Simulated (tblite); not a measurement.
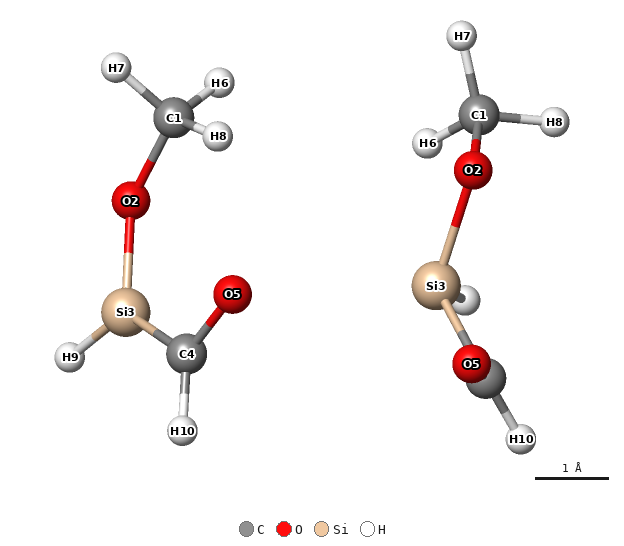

Two geometries of C2H5O2Si (multiplicity 2), drawn at one scale. One is the start of a relaxation, the other its converged end. The picture is a ball-and-stick view, seen from a free direction.

These are results of GFN2-xTB geometry optimisation, gas phase (tblite), not measurements. 

Q: Which of the two is the end point?

A: The left one is the relaxed one. H6 moves most after the best rigid fit: 1.67 Å. By element the largest moves are H 1.67 Å, O 1.60 Å, Si 0.63 Å, C 0.40 Å. Near-neighbour distances that change, for instance: O2–Si3 1.737 → 1.607 Å, C4–H10 1.059 → 1.100 Å, C1–H7 1.131 → 1.092 Å, C4–O5 1.214 → 1.246 Å. Bond angles that change, for instance: C1–O2–Si3 106.3° → 132.2°, C4–Si3–H9 113.5° → 135.7°, O2–Si3–C4 110.0° → 121.6°. Among other motions, groups turn about C1–O2 by about 100°. After 163 geometry steps the energy has fallen by 23.5 kcal/mol.

Cost: the GFN2-xTB geometry optimisation behind this (10 atoms in its input) took 0.66 s on one thread of Arm Neoverse V1, with a peak memory of 0.18 GiB. The host was shared with other jobs, which can slow a run.
